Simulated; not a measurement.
## Geometry relaxation of SiH$_{5}$ClO (part 2 of 2)

Continued. System: SiH$_{5}$ClO. Method: RKS revPBE/def2-SVP. The input holds or restrains some coordinates. It belongs to a series of runs on one base structure; here: pulled along the bonds that form and break, towards end B.

Geometry of the input (Å):
```
Si 0.0000  0.0000  0.0000
O  0.0000  0.0000  2.0300
H  -0.9095  -0.2814  2.3671
H  1.3768  0.0000  -0.4862
H  -0.6877  1.1914  -0.4862
H  -0.6877  -1.1914  -0.4862
Cl 1.2683  -1.9259  0.7662
H  0.6739  -1.0233  1.8701
```

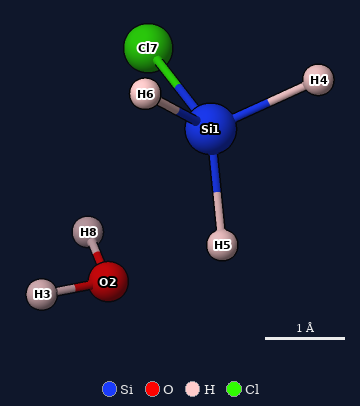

*The geometry at step 9 of the log (ball-and-stick view, seen at a tilt; atoms are numbered from 1 in the order of the input).*

Trajectory as extended XYZ (Å, eV, eV/Å), 16 frames, from step=1 to step=16
```
8
Properties=species:S:1:pos:R:3:forces:R:3 step=1 energy=-22515.10427
Si    0.0000    0.0000    0.0000    0.4546  -0.5504   0.7981
O     0.0000    0.0000    2.0300   -1.1776  -0.0929  -1.2125
H    -0.9095   -0.2814    2.3671    1.0847   0.3899  -0.4306
H     1.3768    0.0000   -0.4862    0.3780   1.2032  -0.4984
H    -0.6877    1.1914   -0.4862   -0.6968   1.0672   0.4300
H    -0.6877   -1.1914   -0.4862   -1.0782  -0.0564  -0.3838
Cl    1.2683   -1.9259    0.7662    1.3277  -2.3455   1.3106
H     0.6739   -1.0233    1.8701   -0.2924   0.3849  -0.0135
8
Properties=species:S:1:pos:R:3:forces:R:3 step=2 energy=-22514.89449
Si    0.0463   -0.0665   -0.1173    0.0170   0.2198   1.0720
O     0.0028    0.0092    2.1814    0.6030  -1.0575  -1.8015
H    -0.9188   -0.2829    2.3748    0.2956  -0.1332   0.1013
H     1.4014    0.0147   -0.5038    1.3343   1.2379  -1.0186
H    -0.6899    1.1938   -0.4789   -0.2848   0.3541   0.6984
H    -0.7086   -1.2071   -0.5009   -1.4929  -0.6510  -0.7432
Cl    1.3022   -1.9819    0.6098    0.4929  -1.1308   1.4305
H     0.5989   -0.9098    2.0096   -0.9651   1.1605   0.2612
8
Properties=species:S:1:pos:R:3:forces:R:3 step=3 energy=-22514.68306
Si    0.0955   -0.1391   -0.2351   -0.5917   0.9635   1.1265
O     0.0089    0.0142    2.3147   -0.4730   0.6000  -1.0277
H    -0.9221   -0.2897    2.3803    0.1626  -0.1066   0.1967
H     1.4336    0.0330   -0.5255    2.1086   1.4033  -1.3913
H    -0.6880    1.1887   -0.4646    0.1557  -0.3746   0.7582
H    -0.7356   -1.2251   -0.5168   -1.8731  -1.0728  -1.0312
Cl    1.3140   -2.0069    0.4638    0.2552  -0.8252   1.2811
H     0.5278   -0.8057    2.1580    0.2558  -0.5876   0.0878
8
Properties=species:S:1:pos:R:3:forces:R:3 step=4 energy=-22514.83679
Si    0.1573   -0.2273   -0.3352   -0.5108   0.8221   0.7408
O    -0.0236    0.0577    2.4487   -0.5236   0.4562  -0.6882
H    -0.9401   -0.2874    2.3977    0.0786   0.0384   0.1895
H     1.5145    0.1048   -0.6140    1.0387   1.1964  -1.2995
H    -0.6622    1.1392   -0.4165    0.4360  -0.7665   0.6892
H    -0.8144   -1.2596   -0.5833   -1.2415  -0.3322  -1.0230
Cl    1.2979   -2.0107    0.3354    0.2680  -0.7622   1.3508
H     0.5048   -0.7472    2.3420    0.4546  -0.6522   0.0403
8
Properties=species:S:1:pos:R:3:forces:R:3 step=5 energy=-22515.42677
Si    0.2041   -0.2875   -0.3511   -0.1837   0.3762   0.1218
O    -0.0561    0.0894    2.4791    0.6999  -0.7740  -0.5511
H    -0.9531   -0.2864    2.4254   -0.2158  -0.0580   0.1269
H     1.5476    0.2115   -0.7738   -0.1484   0.2900  -0.8839
H    -0.6092    1.0508   -0.3216    0.3380  -0.5170   0.7653
H    -0.8945   -1.2437   -0.7143   -0.1147   0.2169  -0.7965
Cl    1.2851   -2.0289    0.3799    0.0723  -0.2021   1.1099
H     0.5102   -0.7357    2.4513   -0.4477   0.6680   0.1076
8
Properties=species:S:1:pos:R:3:forces:R:3 step=6 energy=-22515.97847
Si    0.2374   -0.3333   -0.3788   -0.2151   0.4383  -0.1539
O    -0.0582    0.0992    2.4497   -0.2592  -0.8450  -0.0828
H    -0.9689   -0.2906    2.4585    0.5066   0.3033   0.0709
H     1.5190    0.2477   -0.9633   -0.5116  -0.2061  -0.5559
H    -0.5564    0.9780   -0.1500    0.3486  -0.5228   0.6020
H    -0.9039   -1.2081   -0.8891    0.4072   0.3095  -0.5654
Cl    1.2689   -2.0078    0.4861   -0.0333   0.0584   0.7248
H     0.4962   -0.7157    2.5616   -0.2431   0.4644  -0.0396
8
Properties=species:S:1:pos:R:3:forces:R:3 step=7 energy=-22516.36123
Si    0.2480   -0.3452   -0.3838   -0.0915   0.2101  -0.5833
O    -0.0763    0.1094    2.4447    0.2441  -0.9170   0.3257
H    -0.9742   -0.2857    2.4799    0.1276   0.1639   0.0499
H     1.4558    0.2161   -1.1321   -0.5160  -0.2128  -0.1974
H    -0.5110    0.9177    0.0244    0.3088  -0.4532   0.3341
H    -0.8469   -1.1729   -1.0553    0.4030   0.3313  -0.2295
Cl    1.2533   -1.9771    0.5615   -0.0747   0.1528   0.4574
H     0.4853   -0.6929    2.6354   -0.4012   0.7248  -0.1568
8
Properties=species:S:1:pos:R:3:forces:R:3 step=8 energy=-22516.58462
Si    0.2706   -0.3686   -0.4111    0.0183   0.0886  -0.4746
O    -0.1041    0.0963    2.4228    0.2516  -0.5942   0.7091
H    -1.0039   -0.2752    2.5155    0.0325   0.0482   0.0485
H     1.3491    0.1881   -1.2989   -0.0313  -0.1172  -0.1312
H    -0.4088    0.8331    0.1737    0.1400  -0.1654   0.1310
H    -0.7987   -1.1032   -1.1715    0.0683  -0.0281  -0.1010
Cl    1.2708   -1.9326    0.6324   -0.0852   0.1850   0.0374
H     0.4591   -0.6686    2.7120   -0.3942   0.5832  -0.2192
8
Properties=species:S:1:pos:R:3:forces:R:3 step=9 energy=-22516.65158
Si    0.2836   -0.3450   -0.4268    0.3981  -0.1664  -0.6032
O    -0.1789    0.0596    2.4090    0.1928  -0.3963   0.7860
H    -1.0710   -0.3129    2.5397   -0.0201  -0.0426   0.0923
H     1.2879    0.0931   -1.4633   -0.0839   0.0104  -0.0282
H    -0.2377    0.8569    0.2744    0.0573   0.0228  -0.0770
H    -0.8209   -1.0819   -1.1342   -0.0765   0.0188   0.1164
Cl    1.3610   -1.8319    0.6455   -0.0559   0.0981  -0.0528
H     0.4100   -0.6685    2.7305   -0.4118   0.4553  -0.2335
8
Properties=species:S:1:pos:R:3:forces:R:3 step=10 energy=-22516.74049
Si    0.3453   -0.3222   -0.4394    0.2158  -0.2253  -0.7314
O    -0.2926    0.0096    2.3799   -0.1115  -0.5025   0.7533
H    -1.1614   -0.3696    2.6386    0.3067   0.0585  -0.0153
H     1.2304    0.0291   -1.6340   -0.1745  -0.0788   0.2818
H    -0.0514    0.9164    0.2853    0.1682   0.0338  -0.1385
H    -0.8552   -1.0555   -1.0021    0.0674   0.1255   0.2229
Cl    1.4657   -1.7686    0.6466    0.0034   0.1825  -0.1283
H     0.3533   -0.6698    2.6999   -0.4753   0.4063  -0.2445
8
Properties=species:S:1:pos:R:3:forces:R:3 step=11 energy=-22516.81721
Si    0.3812   -0.3065   -0.4463    0.0404  -0.1777  -0.6020
O    -0.4119   -0.0432    2.3343   -0.2813  -0.7971   0.9031
H    -1.2258   -0.4581    2.7279    0.7302   0.2710  -0.3054
H     1.1911   -0.0471   -1.7252   -0.2551  -0.0957   0.3801
H     0.1268    0.9911    0.2592    0.1744  -0.1000  -0.1778
H    -0.9063   -1.0162   -0.8616    0.3080   0.2374   0.2313
Cl    1.5601   -1.7041    0.6439   -0.0262   0.1857  -0.1297
H     0.3188   -0.6466    2.6426   -0.6905   0.4764  -0.2996
8
Properties=species:S:1:pos:R:3:forces:R:3 step=12 energy=-22516.91306
Si    0.4117   -0.2919   -0.4348    0.0575  -0.0413  -0.2070
O    -0.5105   -0.0863    2.2978    0.2085  -0.5454   0.5929
H    -1.2703   -0.5468    2.7173    0.2268   0.0943  -0.1647
H     1.0948   -0.1368   -1.7817   -0.0821  -0.0493   0.1754
H     0.3104    1.0524    0.2222    0.1010  -0.1025  -0.1320
H    -0.9263   -0.9482   -0.6753    0.1359   0.0876   0.1067
Cl    1.6636   -1.6250    0.6520   -0.0658   0.1383  -0.1221
H     0.2608   -0.6480    2.5773   -0.5816   0.4183  -0.2493
8
Properties=species:S:1:pos:R:3:forces:R:3 step=13 energy=-22516.95899
Si    0.4235   -0.2713   -0.4058    0.1234  -0.0770  -0.0749
O    -0.5743   -0.0986    2.2951    0.3343  -0.3376   0.3745
H    -1.2914   -0.6908    2.6006    0.1083   0.0373  -0.0894
H     1.0056   -0.2277   -1.7964   -0.0165  -0.0251   0.0285
H     0.4599    1.1077    0.1691    0.0209  -0.0112  -0.0289
H    -0.9473   -0.8705   -0.4927    0.0123   0.0174   0.0123
Cl    1.7173   -1.5721    0.6674   -0.0863   0.1019  -0.0747
H     0.2408   -0.6073    2.5375   -0.4964   0.2943  -0.1474
8
Properties=species:S:1:pos:R:3:forces:R:3 step=14 energy=-22516.94858 accepted=F
Si    0.4157   -0.2605   -0.3761    0.1859  -0.0092  -0.1060
O    -0.5765   -0.0795    2.3271   -0.5375  -1.2181   0.3913
H    -1.2850   -0.7901    2.4284    1.0042   0.9405  -0.1399
H     0.9521   -0.2889   -1.7877   -0.0486  -0.0075   0.0556
H     0.5225    1.1414    0.1427   -0.0264  -0.0763  -0.0394
H    -0.9745   -0.8241   -0.3985    0.0454   0.0223   0.0088
Cl    1.7316   -1.5467    0.6878   -0.1211   0.0804  -0.0486
H     0.2483   -0.5822    2.5510   -0.5019   0.2678  -0.1219
8
Properties=species:S:1:pos:R:3:forces:R:3 step=15 energy=-22516.96611
Si    0.4212   -0.2633   -0.3880    0.1355  -0.0809  -0.1267
O    -0.5735   -0.0871    2.3153    0.1204  -0.5591   0.3768
H    -1.2867   -0.7368    2.5157    0.3029   0.2529  -0.1216
H     0.9796   -0.2600   -1.7890   -0.0178  -0.0063   0.0275
H     0.4845    1.1299    0.1509    0.0152  -0.0293  -0.0071
H    -0.9568   -0.8486   -0.4478    0.0052   0.0172   0.0237
Cl    1.7235   -1.5630    0.6759   -0.1004   0.1079  -0.0442
H     0.2421   -0.6019    2.5418   -0.4611   0.2975  -0.1285
8
Properties=species:S:1:pos:R:3:forces:R:3 step=16 energy=-22516.97292
Si    0.4179   -0.2588   -0.3781    0.1378  -0.0918  -0.0766
O    -0.5851   -0.0886    2.3220    0.3851  -0.3186   0.2910
H    -1.2611   -0.7863    2.4327    0.0489   0.0353  -0.0241
H     0.9563   -0.2856   -1.7850   -0.0078  -0.0011   0.0070
H     0.5114    1.1379    0.1449    0.0075  -0.0068  -0.0113
H    -0.9704   -0.8206   -0.4085    0.0037   0.0069   0.0052
Cl    1.7176   -1.5566    0.6916   -0.1000   0.0964  -0.0580
H     0.2475   -0.5720    2.5552   -0.4752   0.2797  -0.1333
```

Summary

| quantity | value |
| --- | --- |
| outcome | converged under the restraints of the input |
| total energy | −22516.9730 eV |
| mean-field energy | −22516.9730 eV |
| largest force (length of the vector) at the end, held atoms and coordinates included | 0.578 eV/Å |
| hardware | 2 threads of Arm Neoverse V1, 24 GiB of memory available, shared host |
| wall time | 18 s (CPU time 33 s) |
| peak memory | 0.14 GiB |
